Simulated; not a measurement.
**Single-point calculation of Pd**

The run: single-point calculation of Pd (2 atoms in the cell). Method and program: DFT, LDA, plane waves, PAW, no spin polarisation.

Figures and captions count atoms from 1; the log counts them from 0 in places.

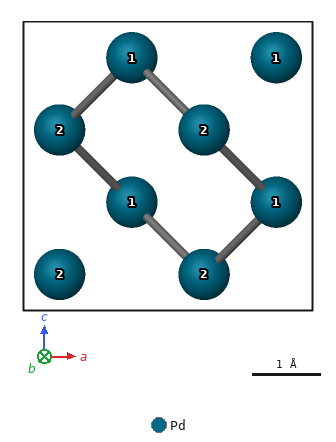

Fig. 1: The structure as given in the input (ball-and-stick view of the cell 4 times as large as that of the calculation, set on its symmetry axes, along the b axis; atoms are numbered from 1 in the order of the input). An atom can appear more than once, as a periodic image. Near neighbours in the periodic cell (some may lie outside the picture): Pd has 4 Pd at 1.86 Å.

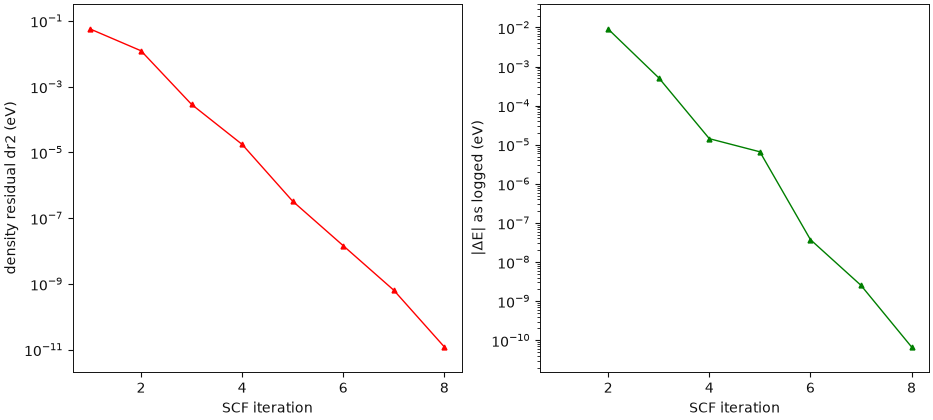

Fig. 2: Convergence of the self-consistent field: density residual dr2 and size of the energy change against the SCF iteration. The residual falls at every step.

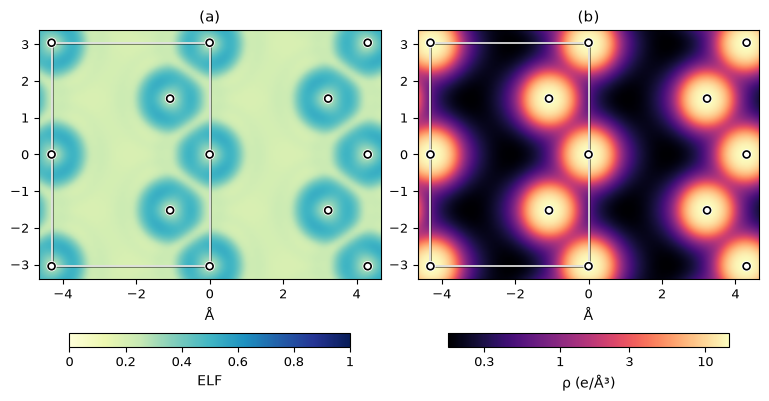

Fig. 3: (a) electron localisation function; (b) valence charge density (pseudo) on the (011) plane of the conventional cell. Circles mark the nuclei in the plane (Pd). Atoms in the plane: Pd. Pd–Pd (1.86 Å): the density is about 1.9 e/Å³ at the midpoint; the ELF is about 0.30 at the midpoint; no shared electron pair. Away from the nuclei the density in this plane falls to 0.17 e/Å³ at its lowest. The strong features right at Pd lie inside the PAW spheres (semicore, d or f shells) and say nothing about bonding. The fields are those of the smooth PAW valence density.

The input that produced these results follows, with the program's output.

## Input
```yaml
crystal:
  lattice:
    - [0.0, 2.1525136901, 2.1525136901]
    - [2.1525136901, 0.0, 2.1525136901]
    - [2.1525136901, 2.1525136901, 0.0]
  atoms:
    - { symbol: Pd, position: [-0.125, -0.125, -0.125] }
    - { symbol: Pd, position: [0.125, 0.125, 0.125] }
kpoints:
  mp_grid: { grid: [20, 20, 20] }
  band_path:
    path:
      - [0.0, 0.0, 0.0]
      - [0.5, 0.0, 0.5]
      - [0.625, 0.25, 0.625]
      - [0.375, 0.375, 0.75]
      - [0.0, 0.0, 0.0]
      - [0.5, 0.5, 0.5]
      - [0.5, 0.25, 0.75]
      - [0.5, 0.0, 0.5]
    npoints: 8
scf:
  occupations: { method: fermi_dirac, width: 0.1 }
hamiltonian:
  xc: lda
  pseudopotentials: { kind: paw }
output:
  forces: true
  stress: true
  eigenvalues: true
  populations: true
  write_density: true
  write_potential: true
  elf: true
  volumetric_format: npy
accuracy: high
```

Launch command:
```bash
dft run input.yaml --threads 1 --pin off --max-ram 2048MiB --backend cpu --events-out ev --progress --plain --runs-dir out
```

## Log
```
Engine: dft, aarch64-unknown-linux-gnu
Pseudopotentials: kind: paw
Pseudopotential: Pd, paw, valence charge 18, recommended cutoff 420 eV (normal), Pd.paw
Functional definition: SPW92
  exchange = slater_x
  correlation = pw_c
Crystal: 2 atoms, lattice volume = 19.947 Å³
Basis set: ecut = 420 eV, 387 PW (Γ)
Bands: 22, of which v1, the nominal top of the filled ones, is band 18 counted from 1 (17 counted from 0)
Symmetry: 48 space group operations
Space group: Fd-3m (ITA 227), of the structure as read, at distance tolerance 2.7e-5 Å
k-points: 256 of 8000
Non-local potential: Pd, projectors of the file, l = 0: 2, l = 1: 2, l = 2: 2, l = 3: 1
PAW form: soft (Blöchl's): semilocal exchange-correlation on the pseudo side does not see the compensation charge
PAW frozen core: Pd, regenerated for the run's functional, and the local potential with it (the file was generated under x = pbe(κ = 0.804, μ = 0.2195149727645171), c = pbe(β = 0.06672455060314922))
PAW one-centre angular grid: Pd, 590 points (default); XC on 64 Gauss nodes
Initial density: superposition of atomic densities (neutral atoms: chi_scale 0, normalization atom), corrected by the library's trained network
Initial wavefunctions: pseudopotential atomic-orbital guess
Functional: x = slater, c = lda
SCF iter   1: F=—  HF=-13666.359001 eV  |F-HF|=—  |Δ(HF+E_count)|=         —  Δρ=3.25e-2  dr2=5.61e-2  ethr=1.77e-3  ⟨swp⟩=5.2  Hψ=25709  notcnv=0
preconditioner: auto → Kerker (q_TF=auto, 3.010 Å⁻¹)  [metal: Δε(μ)=0.006 eV  Ē_g=14.000 eV  σ=0.100 eV  W_gap=0.02  n_scr=14 (ndim 8)  ℏωp=37.2 eV  f_vac=0.000  D(μ)=1.62/eV (n_scr^D=14)]
SCF iter   2: F=—  HF=-13666.349917 eV  |F-HF|=—  |Δ(HF+E_count)|=   9.08e-3  Δρ=1.68e-2  dr2=1.23e-2  ethr=1.56e-4  ⟨swp⟩=1.0  Hψ=7682  notcnv=0
SCF iter   3: F=—  HF=-13666.349402 eV  |F-HF|=—  |Δ(HF+E_count)|=   5.15e-4  Δρ=2.12e-3  dr2=2.88e-4  ethr=3.42e-5  ⟨swp⟩=2.0  Hψ=9840  notcnv=0
SCF iter   4: F=—  HF=-13666.349388 eV  |F-HF|=—  |Δ(HF+E_count)|=   1.43e-5  Δρ=3.60e-4  dr2=1.75e-5  ethr=8.00e-7  ⟨swp⟩=1.0  Hψ=5633  notcnv=0
SCF iter   5: F=—  HF=-13666.349381 eV  |F-HF|=—  |Δ(HF+E_count)|=   6.60e-6  Δρ=5.79e-5  dr2=3.27e-7  ethr=4.85e-8  ⟨swp⟩=2.7  Hψ=8363  notcnv=0
iter 6 met the thresholds in force, and the SCF goes on for the forces or the stress (scf.convergence.dr2_threshold)
SCF iter   6: F=-13666.349381 eV  HF=-13666.349381 eV  |F-HF|=3.35e-9  |Δ(HF+E_count)|=   3.74e-8  Δρ=1.10e-5  dr2=1.45e-8  ethr=2.78e-10  ⟨swp⟩=8.8  Hψ=36559  notcnv=0
SCF iter   7: F=—  HF=-13666.349381 eV  |F-HF|=—  |Δ(HF+E_count)|=   2.53e-9  Δρ=2.42e-6  dr2=6.42e-10  ethr=4.03e-11  ⟨swp⟩=2.0  Hψ=9911  notcnv=0
SCF iter   8: F=-13666.349381 eV  HF=-13666.349381 eV  |F-HF|=3.64e-12  |Δ(HF+E_count)|=  6.73e-11  Δρ=3.58e-7  dr2=1.21e-11  ethr=1.00e-12  ⟨swp⟩=6.1  Hψ=27504  notcnv=0
SCF 1 converged in 8 iterations: F = -13666.349381 eV  dr2 = 1.21e-11
  greatest PAW one-centre occupation: 1.001 electrons in one spin orbital (limit 2), on the Pd atom at site 1 (counted from 0), in its partial waves of l = 1
NSCF: frozen V_eff on 57 k-points
SCF converged after 8 iterations
Free energy (F): -13666.349381 eV
Harris-Foulkes:  -13666.349381 eV  (|F-HF|=3.64e-12)
Internal energy: -13666.294130 eV  (E = F + TS)
E sigma→0 (E₀):  -13666.321755 eV
Entropy (-TS):   -0.055252 eV (-27.626 meV/atom)
Fermi energy:    34.108226 eV
--- Per-component energies (eV) ---
  E_band       = 69.961587
  E_kinetic    = 1100.370339
  E_local      = -3198.240874  (includes V_loc(G=0)·N_el)
  E_nonlocal   = 466.486328
  E_hartree    = 1417.566251
  E_xc         = -353.027265
  E_vxc        = -445.786504  (∫ρ·V_xc dr)
  E_paw        = -7262.978892  (= ΣΔE_a)
  E_vpaw       = -688.000818  (= ΣTr[D̂ρ^β])
  E_aug_tail   = 0.000423  (compensation charges beyond the density's cutoff)
  E_ewald      = -5837.831907
  E_core_change = 1.361468  (= ΣΔE_core)
  E_smearing   = -0.055252  (= −TS)
  E_closure    = -0.000000  (closes the sum)
  Σ components = -13666.349381   (vs F -13666.349381, Δ=0.00e0)
--- Forces (eV/Å), atoms counted from 1 ---
  atom   1  Pd    -0.00000000    -0.00000000     0.00000000
  atom   2  Pd    -0.00000000    -0.00000000    -0.00000000
  max |Σ_I F_I| component: 9.25e-17 eV/Å
--- Stress (GPa, compression-positive) ---
      565.814829      -0.000000       0.000000
        0.000000     565.814829      -0.000000
        0.000000      -0.000000     565.814829
  P = ⅓ Tr σ = 565.8148 GPa (5658.148 kbar)
--- Band table (eV; the first three rows and the last of 256) ---
  k-point 0: bands = ["-55.7448", "-52.7627", "-22.1173", "-22.1173", "-22.1173", "-18.7828", "-18.7828", "-18.7828", "22.0170", "22.0170", "22.6245", "24.3379", "24.3379", "24.3379", "29.7368", "29.7368", "29.7368", "34.1671", "34.1671", "47.7265", "47.9418", "47.9418"]
  k-point 1: bands = ["-55.7321", "-52.7778", "-22.1286", "-22.1286", "-22.1158", "-18.7794", "-18.7692", "-18.7692", "21.9816", "21.9816", "22.7059", "24.3239", "24.4037", "24.4037", "29.6471", "29.7056", "29.7056", "34.1638", "34.1638", "46.7545", "47.9751", "47.9751"]
  k-point 2: bands = ["-55.6946", "-52.8223", "-22.1611", "-22.1611", "-22.1122", "-18.7691", "-18.7302", "-18.7302", "21.8982", "21.8982", "22.9246", "24.3083", "24.5666", "24.5666", "29.3928", "29.6275", "29.6275", "34.1509", "34.1509", "45.8886", "48.0789", "48.0789"]
  k-point 255: bands = ["-54.3183", "-54.3183", "-22.9612", "-22.9612", "-20.3327", "-20.3327", "-17.7916", "-17.7916", "20.5606", "20.5606", "24.6363", "24.6363", "26.7608", "26.7608", "28.4740", "28.4740", "34.4618", "34.4618", "37.7616", "37.7616", "37.8442", "37.8442"]
--- Löwdin populations: 2 sites ---
  site symbol       q [e]
     0     Pd     17.1091
     1     Pd     17.1091
  spilling = 0.049492 (of n_electrons = 36.000000)
```

## File populations.tsv
```
# site	symbol	l	j	q
# orbitals = lowdin
# n_electrons = 36.000000
# spilling = 0.049492
0	Pd	0_4S	-	1.994598
0	Pd	1_4P	-	5.991781
0	Pd	2_4D	-	9.122756
1	Pd	0_4S	-	1.994598
1	Pd	1_4P	-	5.991781
1	Pd	2_4D	-	9.122756
```

## File rho_z.tsv
```
# z_ang	rho[e/angstrom^3]
# format = dft-planar-average/11
# lattice	0.000000000	2.152513690	2.152513690
# lattice	2.152513690	0.000000000	2.152513690
# lattice	2.152513690	2.152513690	0.000000000
# sites	2
# site	46	-0.538128423	-0.538128423	-0.538128423
# site	46	0.538128423	0.538128423	0.538128423
0.000000	3.224536e0
0.121765	3.168798e0
0.243529	3.015076e0
0.365294	2.793991e0
0.487058	2.532127e0
0.608823	2.237869e0
0.730587	1.908213e0
0.852352	1.550899e0
0.974116	1.196998e0
1.095881	8.896651e-1
1.217646	6.625673e-1
1.339410	5.257134e-1
1.461175	4.661082e-1
1.582939	4.661082e-1
1.704704	5.257134e-1
1.826468	6.625673e-1
1.948233	8.896651e-1
2.069998	1.196998e0
2.191762	1.550899e0
2.313527	1.908213e0
2.435291	2.237869e0
2.557056	2.532127e0
2.678820	2.793991e0
2.800585	3.015076e0
2.922349	3.168798e0
```

## File v_z.tsv
```
# z_ang	v_es[eV]	v_tot[eV]
# format = dft-planar-average/11
# xc	lda
# density_cutoff_ev	1680
# datasets	Pd=:simpson_from_first_knot:soft:shift=-2028688
# lattice	0.000000000	2.152513690	2.152513690
# lattice	2.152513690	0.000000000	2.152513690
# lattice	2.152513690	2.152513690	0.000000000
# sites	2
# site	46	-0.538128423	-0.538128423	-0.538128423
# site	46	0.538128423	0.538128423	0.538128423
0.000000	4.476460e0	-1.377171e1
0.121765	4.785486e0	-1.337271e1
0.243529	5.752777e0	-1.213969e1
0.365294	7.444633e0	-1.001968e1
0.487058	9.842800e0	-7.054628e0
0.608823	1.274209e1	-3.483381e0
0.730587	1.578938e1	3.010556e-1
0.852352	1.867150e1	3.945835e0
0.974116	2.130757e1	7.334070e0
1.095881	2.373573e1	1.046770e1
1.217646	2.591967e1	1.326672e1
1.339410	2.769342e1	1.550856e1
1.461175	2.874613e1	1.681843e1
1.582939	2.874613e1	1.681843e1
1.704704	2.769342e1	1.550856e1
1.826468	2.591967e1	1.326672e1
1.948233	2.373573e1	1.046770e1
2.069998	2.130757e1	7.334070e0
2.191762	1.867150e1	3.945835e0
2.313527	1.578938e1	3.010556e-1
2.435291	1.274209e1	-3.483381e0
2.557056	9.842800e0	-7.054628e0
2.678820	7.444633e0	-1.001968e1
2.800585	5.752777e0	-1.213969e1
2.922349	4.785486e0	-1.337271e1
```

## Results in brief

- outcome: converged
- space group (tolerance 0.01 Å): Fd-3m (227)
- electrons treated: 36
- free energy: −13666.3494 eV
- Fermi energy: 34.108 eV
- pressure: 565.81 GPa
- largest force (length of the vector): under 0.001 eV/Å
- hardware: 1 thread of Arm Neoverse V1, 112 GiB of memory available, shared host
- wall time: 12 s
- peak memory: 0.35 GiB

Settings chosen away from the usual ones: kpoints.mp_grid.grid = [20, 20, 20], accuracy = "high". The cell is under a pressure of 566 GPa at this level, so it is not at its equilibrium volume.
